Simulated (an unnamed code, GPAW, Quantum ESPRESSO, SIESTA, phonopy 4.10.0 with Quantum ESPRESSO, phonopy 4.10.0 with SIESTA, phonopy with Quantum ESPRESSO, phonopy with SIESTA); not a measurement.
# YInS3 (Pm-3m): modes at Γ in several programs

Aim: the zone-centre modes of YInS3 (Pm-3m) from the forces on displaced atoms, in more than one program.

Calculated with Quantum ESPRESSO 7.5; DFT LDA, plane waves, GBRV ultrasoft pseudopotentials (first level).

The structure was built from a prototype and need not be the compound's stable phase.

## Step 1: The structure

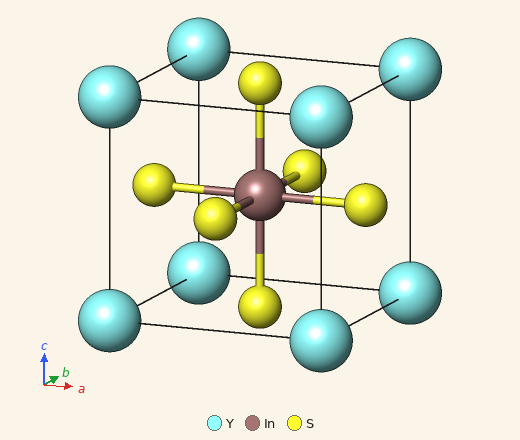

Start, viewed slightly off an axis; yttrium teal, indium brown, sulfur yellow. Some periodic images of atoms are drawn too.

## Step 2: A probe with smearing

A cheap run with smearing and empty bands tells whether the crystal has a gap, which sets the smearing width and the k meshes later on.

This step: DFT LDA, scalar-relativistic, plane waves, PAW; PAW set soft_1 (unnamed code).

input.yaml

```yaml
crystal:
  lattice:
    - [5.1744, 0.0, 0.0]
    - [0.0, 5.1744, 0.0]
    - [0.0, 0.0, 5.1744]
  atoms:
    - { symbol: "Y", position: [0.0, 0.0, 0.0] }
    - { symbol: In, position: [0.5, 0.5, 0.5] }
    - { symbol: S, position: [0.5, 0.5, 0.0] }
    - { symbol: S, position: [0.5, 0.0, 0.5] }
    - { symbol: S, position: [0.0, 0.5, 0.5] }
kpoints:
  mp_grid: { grid: [4, 4, 4] }
hamiltonian:
  xc: lda
  pseudopotentials: { kind: paw, paw: { folder: soft_1 }, xc_functional: pbe }
scf:
  occupations: { method: gaussian, width: 0.1 }
output:
  forces: true
  stress: true
  eigenvalues: true
```

The run is started by

```
> dft run input.yaml --threads 4 --pin off --max-ram 9216MiB --backend cpu --events-out ev --progress --plain --runs-dir out
```

Then come: the level's own cell, Quantum ESPRESSO LDA; forces on displaced atoms, Quantum ESPRESSO LDA (own cell); from forces to phonons, Quantum ESPRESSO LDA (own cell); displaced cells, GPAW LDA szp(dzp); displaced cells, SIESTA LDA SZP; from forces to phonons, SIESTA LDA SZP; side by side: Quantum ESPRESSO LDA GBRV ultrasoft 40 (own cell) and SIESTA LDA SZP; the ladder. Settings of the main run: X LDA, P GBRV ultrasoft, cutoff 40 Ry, smearing width 0.00735 Ry, 8×8×8 k-mesh, own relaxed cell on, 1×1×1 supercell, displacement 0.02 Å, n displaced cells 3.

What does the calculation give for the highest and lowest optical mode, Quantum ESPRESSO LDA GBRV ultrasoft 40 (own cell); and highest optical zone-centre mode (first level)?

With Quantum ESPRESSO LDA the optical modes of YInS3 at the zone centre run from 185i to 434 cm⁻¹, so the structure is a saddle point at this level. In the first level's cell, SIESTA LDA SZP misses Quantum ESPRESSO LDA GBRV ultrasoft 40 by 9.6 % of its highest frequency (root mean square). Imaginary modes count as negative numbers here; near zero a small change of the force constants moves a frequency far, so these shares overstate differences in soft modes and another measure could rank the levels otherwise.

```
highest and lowest optical mode, Quantum ESPRESSO LDA GBRV ultrasoft 40 (own cell) : 434 and -185 cm⁻¹
highest and lowest optical mode, SIESTA LDA SZP                                    : 473 and -200 cm⁻¹
highest optical zone-centre mode (no LO-TO term) (first level)                     : 434.2 cm⁻¹
```

No phonons were obtained from GPAW LDA szp(dzp). Every level has imaginary modes at the zone centre, so this structure is a saddle point. These are harmonic frequencies at zero temperature: anharmonic shifts and linewidths and thermal expansion are left out. In a metal the frequencies hang on the k mesh and the smearing, most of all near Kohn anomalies. The unnamed code's run uses PAW files made for PBE under another functional. The structure is a hypothetical one, built on a prototype. The electrons are smeared by 0.1 eV in the forces, which acts like an electron temperature; in a metal or semimetal, modes can move by several per cent with it and with the k mesh.

Measured cost of this study's runs, whether or not they are used above (LDA, YInS3, 5 atoms), on shared hosts:

| program | run | k-mesh | cutoff | basis | supercell | hardware | wall time |
| --- | --- | --- | --- | --- | --- | --- | --- |
| unnamed code | SCF | 4×4×4 | 420 eV | – | – | 4 threads of Arm Neoverse V2 | 1.2 s |

[Host names and launcher messages were left out of these logs when they were recorded.]

[Logs are printed without paths, hosts, clocks, repeated set-up lines and the standing remarks that a program may print on its own settings, such as how far it seeks lower states.]

[Hosts, paths, dates, database ids (printed as entryN), source tags and the programs' standing remarks are cut or masked in the printed files.]
